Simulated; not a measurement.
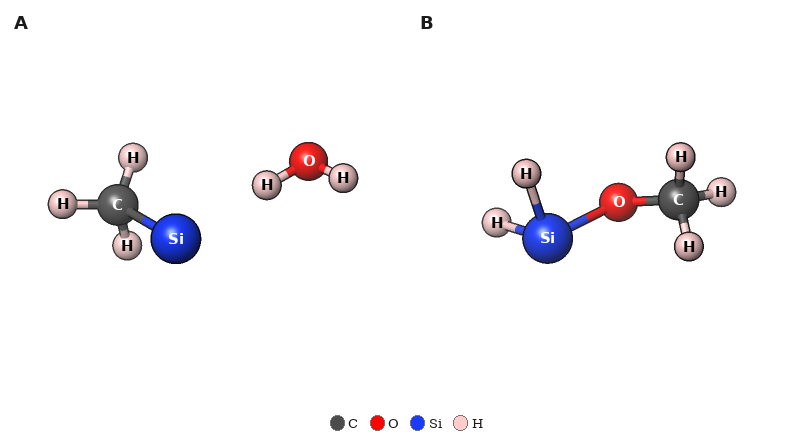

2 stationary structures of one formula. Charge −1, singlet. Geometries: PBE-D4/def2-SVPD. Electronic energies: PBE-D4/def2-SVPD, without zero-point energy. No frequency run is at hand to confirm each as a minimum. Each is one conformer, not always the lowest.

Which is lowest in energy, and by how much?

B is lowest (C1); A lies 1.959 eV above it (C1).

Of two timed runs behind this (inputs of 8 atoms), the shorter took 33 s of wall time and the longer 34 s, on 2 threads of Arm Neoverse V2. The hosts were shared, so the times are rough. The program was a development build.
